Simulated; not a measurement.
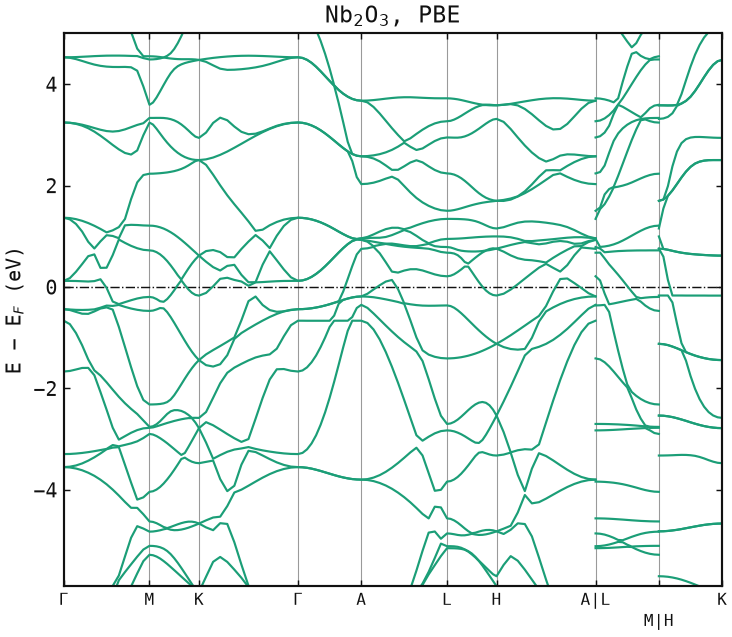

Band structure. Energies are counted from the Fermi level.

System: Nb$_{2}$O$_{3}$, space group P6mm, 5 atoms in the cell.

Computed with an electronic-structure code: DFT PBE, scalar-relativistic, plane waves, PAW, no spin polarisation, 12×12×8 k mesh, 420 eV cutoff, Gaussian smearing of 0.1 eV.

**Is there a gap at the Fermi level?**

A metal: 3 bands cross the Fermi level along this path.

**By band count a gap could open at this filling. What closes it?**

The last band that the electron count would fill rises to 0.79 eV above the Fermi level between A and L, leaving holes there, and the next band dips to 0.34 eV below it between Γ and M, holding electrons: an overlap of 1.13 eV.

The structure is an invented one, so it need not be a known or stable phase.

Cost: a run of the PBE single point behind this (5 atoms in its input) took 2.1 min of wall time on one thread of Intel Xeon Platinum 8259CL (Skylake/Cascade Lake), with a peak memory of 0.57 GiB. The host was shared with other jobs. The program was a development build.
